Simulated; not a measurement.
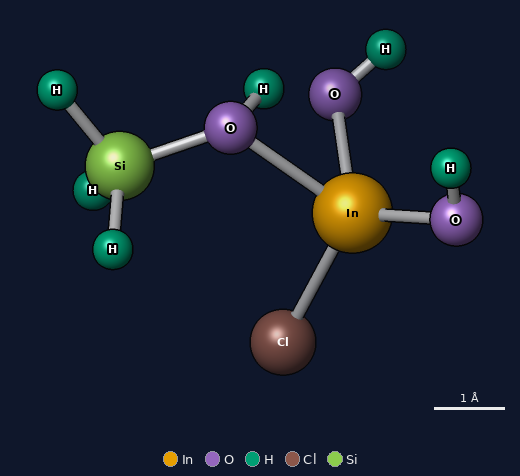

The structure as given in the input (ball-and-stick view, seen at a tilt). Sticks mark near contacts.

**InSiH₆ClO₃: molecular dynamics (part 1 of 3)**

InSiH₆ClO₃, computed with RKS LDA/def2-SVP.

It belongs to a series of runs on one base structure; here: dynamics from the highest image of the converged band.

Input:
```yaml
crystal:
  periodic: [false, false, false]
  atoms:
    - { symbol: In, position_ang: [0.08862, -0.028859, 0.158043] }
    - { symbol: O, position_ang: [-0.275901, -0.450275, 2.173951] }
    - { symbol: H, position_ang: [-1.14557, -0.822332, 2.416168] }
    - { symbol: Cl, position_ang: [2.29517, -0.442317, -0.41929] }
    - { symbol: O, position_ang: [-1.410018, -0.031767, -1.138697] }
    - { symbol: H, position_ang: [-2.07666, 0.626787, -0.856923] }
    - { symbol: O, position_ang: [0.281809, 1.729461, 1.485418] }
    - { symbol: Si, position_ang: [1.718166, 2.593421, 1.702246] }
    - { symbol: H, position_ang: [2.789994, 1.718248, 2.291082] }
    - { symbol: H, position_ang: [2.133529, 3.109347, 0.354975] }
    - { symbol: H, position_ang: [1.440839, 3.745434, 2.62943] }
    - { symbol: H, position_ang: [-0.026777, 0.904853, 2.161495] }
basis:
  gaussian: { orbitals: def2-SVP }
hamiltonian:
  xc: lda
md:
  timestep: 0.5
  n_steps: 200
  ensemble: nve
  temperature: 100.0
  initial_velocities: maxwell_boltzmann
  seed: 11805
```

Hardware: 4 threads of Arm Neoverse V2, 24 GiB of memory available, shared host.

Launched with:
```bash
dft run input.yaml --threads 4 --pin off --max-ram 5120MiB --backend cpu --events-out ev --progress --plain --runs-dir out
```

Output:
```
Engine: dft, aarch64-unknown-linux-gnu
Functional definition: SPW92
  exchange = slater_x
  correlation = pw_c
1484 factors; their error is unknown
mean field evaluation 1: about -31663.4428 eV, gradient 9.3e1 eV
mean field evaluation 2: about -31548.9396 eV, gradient 2.3e2 eV
mean field evaluation 4: about -31677.2078 eV, gradient 3.2e1 eV
mean field evaluation 8: about -31679.2854 eV, gradient 7.6e-1 eV
mean field evaluation 16: about -31679.2238 eV, gradient 2.2e-3 eV
mean field -31679.22383082 eV, -1164.1900028335 hartree, gradient 3.9e-5 eV, S^2 0.000000; 0 other end points of the search recorded, 0 dependent functions left out
the calculation of the forces begins
reference -31679.22388450 eV, -1164.1900048061 hartree; 41, 41 occupied and 93, 93 virtual orbitals, 1484 factors
md step     0: t =     0.00 fs  T =   100.0 K  F+E_penalty+E_count = -31679.22383082 eV  E_kin = 0.129260 eV  conserved = -31679.09457082 eV  (30 SCF iters)
these checks for a lower state are left out or cut short: starts, cluster_reference, orbital_swaps, neighbouring_geometries, increment
1484 factors; their error is unknown
mean field -31679.22165625 eV, -1164.1899229195 hartree, gradient 1.9e-5 eV, S^2 0.000000; 0 other end points of the search recorded, 0 dependent functions left out
the calculation of the forces begins
reference -31679.22170989 eV, -1164.1899248907 hartree; 41, 41 occupied and 93, 93 virtual orbitals, 1484 factors
md step     1: t =     0.50 fs  T =    98.3 K  F+E_penalty+E_count = -31679.22165625 eV  E_kin = 0.127126 eV  conserved = -31679.09453003 eV  (31 SCF iters)
[... from here on the SCF iterations and repeated set-up lines of each step are left out, up to the last step ...]
md step     2: t =     1.00 fs  T =    93.9 K  F+E_penalty+E_count = -31679.21578433 eV  E_kin = 0.121364 eV  conserved = -31679.09442048 eV  (31 SCF iters)
md step     3: t =     1.50 fs  T =    87.9 K  F+E_penalty+E_count = -31679.20791764 eV  E_kin = 0.113632 eV  conserved = -31679.09428565 eV  (31 SCF iters)
md step     4: t =     2.00 fs  T =    82.0 K  F+E_penalty+E_count = -31679.20014487 eV  E_kin = 0.105963 eV  conserved = -31679.09418149 eV  (31 SCF iters)
md step     5: t =     2.50 fs  T =    77.3 K  F+E_penalty+E_count = -31679.19408500 eV  E_kin = 0.099939 eV  conserved = -31679.09414617 eV  (30 SCF iters)
md step     6: t =     3.00 fs  T =    74.4 K  F+E_penalty+E_count = -31679.19030581 eV  E_kin = 0.096126 eV  conserved = -31679.09417940 eV  (31 SCF iters)
md step     7: t =     3.50 fs  T =    72.8 K  F+E_penalty+E_count = -31679.18832118 eV  E_kin = 0.094074 eV  conserved = -31679.09424734 eV  (31 SCF iters)
md step     8: t =     4.00 fs  T =    71.8 K  F+E_penalty+E_count = -31679.18710093 eV  E_kin = 0.092794 eV  conserved = -31679.09430674 eV  (30 SCF iters)
md step     9: t =     4.50 fs  T =    70.7 K  F+E_penalty+E_count = -31679.18573329 eV  E_kin = 0.091404 eV  conserved = -31679.09432928 eV  (31 SCF iters)
md step    10: t =     5.00 fs  T =    69.3 K  F+E_penalty+E_count = -31679.18386565 eV  E_kin = 0.089553 eV  conserved = -31679.09431249 eV  (30 SCF iters)
md step    11: t =     5.50 fs  T =    67.7 K  F+E_penalty+E_count = -31679.18175390 eV  E_kin = 0.087479 eV  conserved = -31679.09427454 eV  (30 SCF iters)
md step    12: t =     6.00 fs  T =    66.3 K  F+E_penalty+E_count = -31679.17998407 eV  E_kin = 0.085742 eV  conserved = -31679.09424226 eV  (32 SCF iters)
md step    13: t =     6.50 fs  T =    65.6 K  F+E_penalty+E_count = -31679.17905133 eV  E_kin = 0.084813 eV  conserved = -31679.09423867 eV  (32 SCF iters)
md step    14: t =     7.00 fs  T =    65.5 K  F+E_penalty+E_count = -31679.17899853 eV  E_kin = 0.084726 eV  conserved = -31679.09427285 eV  (31 SCF iters)
md step    15: t =     7.50 fs  T =    65.7 K  F+E_penalty+E_count = -31679.17927161 eV  E_kin = 0.084935 eV  conserved = -31679.09433663 eV  (31 SCF iters)
md step    16: t =     8.00 fs  T =    65.3 K  F+E_penalty+E_count = -31679.17886107 eV  E_kin = 0.084457 eV  conserved = -31679.09440425 eV  (32 SCF iters)
md step    17: t =     8.50 fs  T =    63.6 K  F+E_penalty+E_count = -31679.17670735 eV  E_kin = 0.082266 eV  conserved = -31679.09444156 eV  (32 SCF iters)
md step    18: t =     9.00 fs  T =    60.2 K  F+E_penalty+E_count = -31679.17223039 eV  E_kin = 0.077809 eV  conserved = -31679.09442115 eV  (32 SCF iters)
md step    19: t =     9.50 fs  T =    55.3 K  F+E_penalty+E_count = -31679.16575758 eV  E_kin = 0.071421 eV  conserved = -31679.09433669 eV  (30 SCF iters)
md step    20: t =    10.00 fs  T =    49.8 K  F+E_penalty+E_count = -31679.15861099 eV  E_kin = 0.064398 eV  conserved = -31679.09421293 eV  (32 SCF iters)
md step    21: t =    10.50 fs  T =    45.3 K  F+E_penalty+E_count = -31679.15271168 eV  E_kin = 0.058612 eV  conserved = -31679.09410009 eV  (31 SCF iters)
md step    22: t =    11.00 fs  T =    43.1 K  F+E_penalty+E_count = -31679.14980298 eV  E_kin = 0.055754 eV  conserved = -31679.09404941 eV  (30 SCF iters)
md step    23: t =    11.50 fs  T =    43.8 K  F+E_penalty+E_count = -31679.15066600 eV  E_kin = 0.056582 eV  conserved = -31679.09408397 eV  (32 SCF iters)
md step    24: t =    12.00 fs  T =    46.9 K  F+E_penalty+E_count = -31679.15477253 eV  E_kin = 0.060588 eV  conserved = -31679.09418418 eV  (32 SCF iters)
md step    25: t =    12.50 fs  T =    51.3 K  F+E_penalty+E_count = -31679.16058169 eV  E_kin = 0.066281 eV  conserved = -31679.09430069 eV  (32 SCF iters)
md step    26: t =    13.00 fs  T =    55.6 K  F+E_penalty+E_count = -31679.16628449 eV  E_kin = 0.071899 eV  conserved = -31679.09438518 eV  (32 SCF iters)
md step    27: t =    13.50 fs  T =    58.9 K  F+E_penalty+E_count = -31679.17055424 eV  E_kin = 0.076141 eV  conserved = -31679.09441290 eV  (31 SCF iters)
md step    28: t =    14.00 fs  T =    60.8 K  F+E_penalty+E_count = -31679.17294299 eV  E_kin = 0.078554 eV  conserved = -31679.09438865 eV  (31 SCF iters)
md step    29: t =    14.50 fs  T =    61.5 K  F+E_penalty+E_count = -31679.17382078 eV  E_kin = 0.079483 eV  conserved = -31679.09433775 eV  (32 SCF iters)
md step    30: t =    15.00 fs  T =    61.7 K  F+E_penalty+E_count = -31679.17398658 eV  E_kin = 0.079695 eV  conserved = -31679.09429136 eV  (32 SCF iters)
md step    31: t =    15.50 fs  T =    61.8 K  F+E_penalty+E_count = -31679.17417698 eV  E_kin = 0.079905 eV  conserved = -31679.09427216 eV  (32 SCF iters)
md step    32: t =    16.00 fs  T =    62.2 K  F+E_penalty+E_count = -31679.17469362 eV  E_kin = 0.080404 eV  conserved = -31679.09428985 eV  (32 SCF iters)
md step    33: t =    16.50 fs  T =    62.6 K  F+E_penalty+E_count = -31679.17527487 eV  E_kin = 0.080943 eV  conserved = -31679.09433210 eV  (32 SCF iters)
md step    34: t =    17.00 fs  T =    62.6 K  F+E_penalty+E_count = -31679.17527562 eV  E_kin = 0.080902 eV  conserved = -31679.09437349 eV  (32 SCF iters)
md step    35: t =    17.50 fs  T =    61.6 K  F+E_penalty+E_count = -31679.17406878 eV  E_kin = 0.079685 eV  conserved = -31679.09438344 eV  (31 SCF iters)
md step    36: t =    18.00 fs  T =    59.7 K  F+E_penalty+E_count = -31679.17151321 eV  E_kin = 0.077170 eV  conserved = -31679.09434277 eV  (31 SCF iters)
md step    37: t =    18.50 fs  T =    57.2 K  F+E_penalty+E_count = -31679.16825264 eV  E_kin = 0.073997 eV  conserved = -31679.09425524 eV  (31 SCF iters)
md step    38: t =    19.00 fs  T =    55.3 K  F+E_penalty+E_count = -31679.16564634 eV  E_kin = 0.071493 eV  conserved = -31679.09415328 eV  (31 SCF iters)
md step    39: t =    19.50 fs  T =    55.1 K  F+E_penalty+E_count = -31679.16526276 eV  E_kin = 0.071176 eV  conserved = -31679.09408635 eV  (31 SCF iters)
md step    40: t =    20.00 fs  T =    57.3 K  F+E_penalty+E_count = -31679.16811975 eV  E_kin = 0.074025 eV  conserved = -31679.09409518 eV  (31 SCF iters)
md step    41: t =    20.50 fs  T =    61.8 K  F+E_penalty+E_count = -31679.17406850 eV  E_kin = 0.079883 eV  conserved = -31679.09418524 eV  (31 SCF iters)
md step    42: t =    21.00 fs  T =    67.6 K  F+E_penalty+E_count = -31679.18171006 eV  E_kin = 0.087388 eV  conserved = -31679.09432177 eV  (31 SCF iters)
md step    43: t =    21.50 fs  T =    73.1 K  F+E_penalty+E_count = -31679.18892760 eV  E_kin = 0.094480 eV  conserved = -31679.09444810 eV  (30 SCF iters)
md step    44: t =    22.00 fs  T =    76.8 K  F+E_penalty+E_count = -31679.19375004 eV  E_kin = 0.099234 eV  conserved = -31679.09451653 eV  (32 SCF iters)
md step    45: t =    22.50 fs  T =    77.8 K  F+E_penalty+E_count = -31679.19509122 eV  E_kin = 0.100583 eV  conserved = -31679.09450826 eV  (31 SCF iters)
md step    46: t =    23.00 fs  T =    76.3 K  F+E_penalty+E_count = -31679.19305000 eV  E_kin = 0.098611 eV  conserved = -31679.09443870 eV  (32 SCF iters)
md step    47: t =    23.50 fs  T =    73.0 K  F+E_penalty+E_count = -31679.18870767 eV  E_kin = 0.094369 eV  conserved = -31679.09433916 eV  (32 SCF iters)
md step    48: t =    24.00 fs  T =    69.1 K  F+E_penalty+E_count = -31679.18361086 eV  E_kin = 0.089361 eV  conserved = -31679.09424945 eV  (32 SCF iters)
md step    49: t =    24.50 fs  T =    65.7 K  F+E_penalty+E_count = -31679.17915820 eV  E_kin = 0.084959 eV  conserved = -31679.09419955 eV  (32 SCF iters)
md step    50: t =    25.00 fs  T =    63.4 K  F+E_penalty+E_count = -31679.17613366 eV  E_kin = 0.081933 eV  conserved = -31679.09420036 eV  (32 SCF iters)
md step    51: t =    25.50 fs  T =    62.1 K  F+E_penalty+E_count = -31679.17453140 eV  E_kin = 0.080289 eV  conserved = -31679.09424196 eV  (33 SCF iters)
md step    52: t =    26.00 fs  T =    61.4 K  F+E_penalty+E_count = -31679.17371193 eV  E_kin = 0.079414 eV  conserved = -31679.09429793 eV  (32 SCF iters)
md step    53: t =    26.50 fs  T =    60.7 K  F+E_penalty+E_count = -31679.17281843 eV  E_kin = 0.078483 eV  conserved = -31679.09433542 eV  (32 SCF iters)
md step    54: t =    27.00 fs  T =    59.5 K  F+E_penalty+E_count = -31679.17128510 eV  E_kin = 0.076955 eV  conserved = -31679.09433036 eV  (32 SCF iters)
md step    55: t =    27.50 fs  T =    58.0 K  F+E_penalty+E_count = -31679.16920732 eV  E_kin = 0.074927 eV  conserved = -31679.09428067 eV  (32 SCF iters)
md step    56: t =    28.00 fs  T =    56.6 K  F+E_penalty+E_count = -31679.16736567 eV  E_kin = 0.073155 eV  conserved = -31679.09421109 eV  (32 SCF iters)
md step    57: t =    28.50 fs  T =    56.2 K  F+E_penalty+E_count = -31679.16683069 eV  E_kin = 0.072666 eV  conserved = -31679.09416491 eV  (32 SCF iters)
md step    58: t =    29.00 fs  T =    57.3 K  F+E_penalty+E_count = -31679.16830321 eV  E_kin = 0.074125 eV  conserved = -31679.09417863 eV  (32 SCF iters)
md step    59: t =    29.50 fs  T =    59.8 K  F+E_penalty+E_count = -31679.17156347 eV  E_kin = 0.077306 eV  conserved = -31679.09425779 eV  (31 SCF iters)
md step    60: t =    30.00 fs  T =    62.7 K  F+E_penalty+E_count = -31679.17539140 eV  E_kin = 0.081021 eV  conserved = -31679.09437068 eV  (32 SCF iters)
md step    61: t =    30.50 fs  T =    64.7 K  F+E_penalty+E_count = -31679.17804904 eV  E_kin = 0.083583 eV  conserved = -31679.09446572 eV  (33 SCF iters)
md step    62: t =    31.00 fs  T =    64.6 K  F+E_penalty+E_count = -31679.17806551 eV  E_kin = 0.083565 eV  conserved = -31679.09450036 eV  (33 SCF iters)
md step    63: t =    31.50 fs  T =    62.2 K  F+E_penalty+E_count = -31679.17490120 eV  E_kin = 0.080441 eV  conserved = -31679.09446045 eV  (32 SCF iters)
md step    64: t =    32.00 fs  T =    57.9 K  F+E_penalty+E_count = -31679.16918546 eV  E_kin = 0.074824 eV  conserved = -31679.09436130 eV  (32 SCF iters)
md step    65: t =    32.50 fs  T =    52.8 K  F+E_penalty+E_count = -31679.16247713 eV  E_kin = 0.068237 eV  conserved = -31679.09423967 eV  (32 SCF iters)
md step    66: t =    33.00 fs  T =    48.4 K  F+E_penalty+E_count = -31679.15669215 eV  E_kin = 0.062555 eV  conserved = -31679.09413762 eV  (32 SCF iters)
md step    67: t =    33.50 fs  T =    45.9 K  F+E_penalty+E_count = -31679.15344234 eV  E_kin = 0.059354 eV  conserved = -31679.09408784 eV  (32 SCF iters)
md step    68: t =    34.00 fs  T =    46.0 K  F+E_penalty+E_count = -31679.15351844 eV  E_kin = 0.059414 eV  conserved = -31679.09410461 eV  (31 SCF iters)
md step    69: t =    34.50 fs  T =    48.4 K  F+E_penalty+E_count = -31679.15667494 eV  E_kin = 0.062498 eV  conserved = -31679.09417722 eV  (32 SCF iters)
md step    70: t =    35.00 fs  T =    52.2 K  F+E_penalty+E_count = -31679.16178585 eV  E_kin = 0.067509 eV  conserved = -31679.09427724 eV  (32 SCF iters)
md step    71: t =    35.50 fs  T =    56.4 K  F+E_penalty+E_count = -31679.16730110 eV  E_kin = 0.072935 eV  conserved = -31679.09436593 eV  (31 SCF iters)
md step    72: t =    36.00 fs  T =    59.9 K  F+E_penalty+E_count = -31679.17184909 eV  E_kin = 0.077439 eV  conserved = -31679.09441043 eV  (32 SCF iters)
md step    73: t =    36.50 fs  T =    62.2 K  F+E_penalty+E_count = -31679.17474340 eV  E_kin = 0.080345 eV  conserved = -31679.09439859 eV  (32 SCF iters)
md step    74: t =    37.00 fs  T =    63.3 K  F+E_penalty+E_count = -31679.17615990 eV  E_kin = 0.081812 eV  conserved = -31679.09434741 eV  (32 SCF iters)
md step    75: t =    37.50 fs  T =    63.9 K  F+E_penalty+E_count = -31679.17686826 eV  E_kin = 0.082573 eV  conserved = -31679.09429570 eV  (31 SCF iters)
md step    76: t =    38.00 fs  T =    64.5 K  F+E_penalty+E_count = -31679.17763876 eV  E_kin = 0.083357 eV  conserved = -31679.09428130 eV  (31 SCF iters)
md step    77: t =    38.50 fs  T =    65.3 K  F+E_penalty+E_count = -31679.17867380 eV  E_kin = 0.084357 eV  conserved = -31679.09431694 eV  (32 SCF iters)
md step    78: t =    39.00 fs  T =    65.8 K  F+E_penalty+E_count = -31679.17943087 eV  E_kin = 0.085053 eV  conserved = -31679.09437802 eV  (31 SCF iters)
md step    79: t =    39.50 fs  T =    65.4 K  F+E_penalty+E_count = -31679.17897213 eV  E_kin = 0.084548 eV  conserved = -31679.09442391 eV  (31 SCF iters)
md step    80: t =    40.00 fs  T =    63.6 K  F+E_penalty+E_count = -31679.17659339 eV  E_kin = 0.082173 eV  conserved = -31679.09442049 eV  (32 SCF iters)
md step    81: t =    40.50 fs  T =    60.3 K  F+E_penalty+E_count = -31679.17235167 eV  E_kin = 0.077992 eV  conserved = -31679.09435950 eV  (32 SCF iters)
md step    82: t =    41.00 fs  T =    56.4 K  F+E_penalty+E_count = -31679.16719827 eV  E_kin = 0.072938 eV  conserved = -31679.09426020 eV  (32 SCF iters)
md step    83: t =    41.50 fs  T =    53.0 K  F+E_penalty+E_count = -31679.16268086 eV  E_kin = 0.068522 eV  conserved = -31679.09415929 eV  (33 SCF iters)
md step    84: t =    42.00 fs  T =    51.3 K  F+E_penalty+E_count = -31679.16037754 eV  E_kin = 0.066284 eV  conserved = -31679.09409403 eV  (32 SCF iters)
md step    85: t =    42.50 fs  T =    52.0 K  F+E_penalty+E_count = -31679.16131276 eV  E_kin = 0.067224 eV  conserved = -31679.09408841 eV  (32 SCF iters)
md step    86: t =    43.00 fs  T =    55.3 K  F+E_penalty+E_count = -31679.16557371 eV  E_kin = 0.071428 eV  conserved = -31679.09414560 eV  (32 SCF iters)
md step    87: t =    43.50 fs  T =    60.4 K  F+E_penalty+E_count = -31679.17225721 eV  E_kin = 0.078009 eV  conserved = -31679.09424788 eV  (32 SCF iters)
md step    88: t =    44.00 fs  T =    66.1 K  F+E_penalty+E_count = -31679.17975989 eV  E_kin = 0.085399 eV  conserved = -31679.09436050 eV  (31 SCF iters)
md step    89: t =    44.50 fs  T =    71.1 K  F+E_penalty+E_count = -31679.18632447 eV  E_kin = 0.091880 eV  conserved = -31679.09444451 eV  (32 SCF iters)
md step    90: t =    45.00 fs  T =    74.4 K  F+E_penalty+E_count = -31679.19065379 eV  E_kin = 0.096184 eV  conserved = -31679.09446965 eV  (32 SCF iters)
```

The LDA/def2-SVP dynamics run behind this (12 atoms in its input) took 3.4 min of wall time on 4 threads of Arm Neoverse V2. The machine was shared, so the time is rough. The program was a development build.
